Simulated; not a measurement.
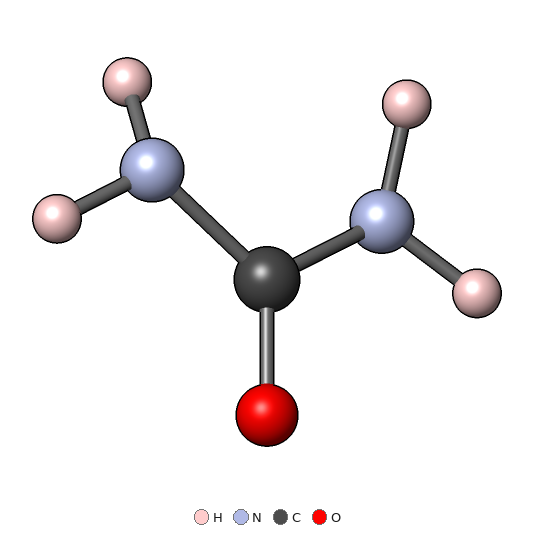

Harmonic vibrations computed with RKS PBE0-D4/def2-TZVP at a stationary point of the same level.

> Minimum or transition state?

A minimum: no imaginary frequency, and the lowest mode lies at 374 cm⁻¹.

> List the wavenumbers.

18 modes: 374, 439, 475, 539, 544, 582, 792, 973, 1049, 1180, 1434, 1629, 1633, 1825, 3604, 3609, 3723, 3723 cm⁻¹.

The PBE0-D4/def2-TZVP vibrational analysis behind this (8 atoms in its input) took 41 s (wall time) on 4 threads (processor not recorded). The program was a development build.
